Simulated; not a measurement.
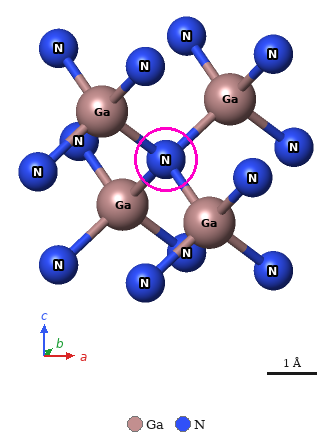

Perfect GaN. Style: ball-and-stick. Shown: the atoms within 3.3 Å of one point, from a free direction.

Method: DFT, PBEsol, PAW, plane waves. Settings: plane-wave cutoff 420 eV; k-point mesh 1 × 1 × 1; mesh shifted by (0.25, 0.25, 0.25); collinear spin. Fermi-Dirac smearing of 0.01 eV. The axes drawn are those of the host's conventional cell.

A nitrogen atom is replaced by oxygen at the ringed place, in charge state 0. The supercell has 64 sites, and the atoms are relaxed at the host's cell.

**How do the neighbours respond?**

In the host the N atom has 4 Ga at 1.95 Å; the O atom ends with 4 Ga at 2.02 Å. Of the host's atoms, a gallium atom moves furthest from its site, by 0.07 Å. The cell's net moment is 0.87 μB.

The relaxed defect, seen from the same direction:

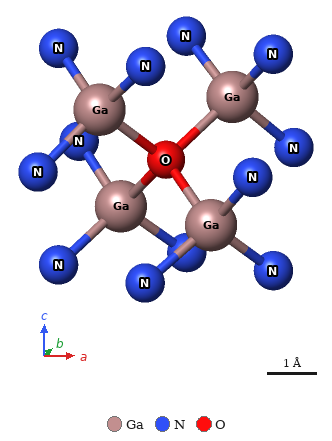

Time and hardware: the PBEsol relaxation behind this (64 atoms in its input) took 7.5 s of wall time on one NVIDIA GB300 GPU, with 8 threads of Arm Neoverse V2. The machine was shared, and the program was a development build.
